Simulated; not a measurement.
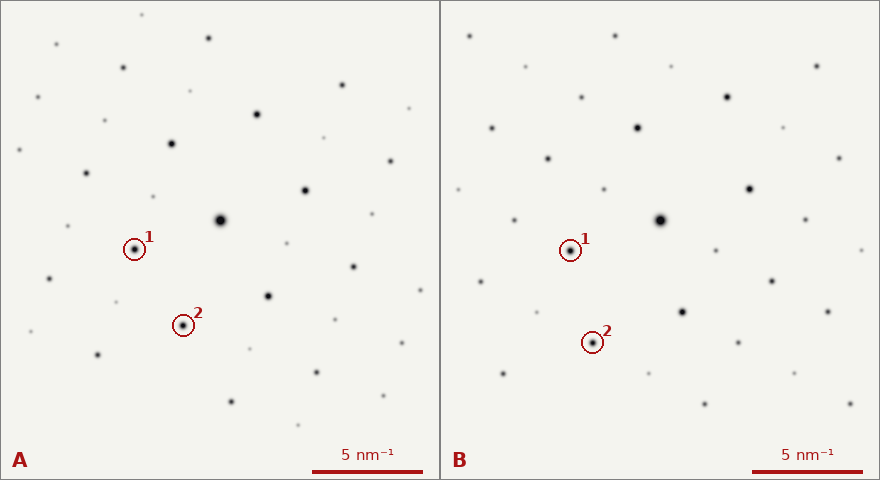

Kinematic electron diffraction patterns (120 kV, B = 0.5 Å², same scale) along [1-10] of the run's own cell, for the start and the end of one relaxation of Zn2H with the program, DFT PBE, scalar-relativistic, plane waves, PAW. k mesh 8×8×12. The start is a generated model structure, and the relaxation ends in the nearest stationary point of its symmetry, not necessarily the ground state. Spot 1 is -1 -1 -1 and spot 2 is 0 0 -2 in both.

Start structure:

```
Zn H
1.0
     4.83377    0.00000    0.00000
     0.00000    4.83377    0.00000
     0.00000    0.00000    3.11344
Zn H
4 2
Direct
  0.30600 0.30600 0.00000
  0.19400 0.80600 0.50000
  0.69400 0.69400 0.00000
  0.80600 0.19400 0.50000
  0.00000 0.00000 0.00000
  0.50000 0.50000 0.50000
```

> Which pattern belongs to the start structure, and which to the relaxed one?

B is the start: its cell gives d(1) = 2.302 Å, d(2) = 1.557 Å and an angle of 42.3°. A is the relaxed structure, with d(1) = 2.417 Å (+5.0 %), d(2) = 1.950 Å (+25.2 %) and 51.7°.

> Name reflections whose intensity changes strongly on relaxation.

2 2 -1 goes from 10 to 2.2 % of the strongest spot.

> What did the relaxation do to the structure and the energy?

The volume changed by +1.7 % to 12.34 Å³ an atom; with the mean shift removed, the atoms moved by up to 0.10 Å relative to the cell; the space group stayed P4_2/mnm (No. 136); the free energy fell by 57 meV an atom. Relaxed cell: a = 4.357 Å, b = 4.357 Å, c = 3.899 Å, α = 90.00°, β = 90.00°, γ = 90.00°.

Run time: a run of the PBE cell relaxation behind this (6 atoms in its input) needed 3.7 min of wall time on one thread of Arm Neoverse V1, with a peak memory of 0.47 GiB. Launch command: `dft run input.yaml --threads 1 --pin off --max-ram 2560MiB --backend cpu --events-out ev --progress --plain --runs-dir out`. The host was shared, and the program was a development build.
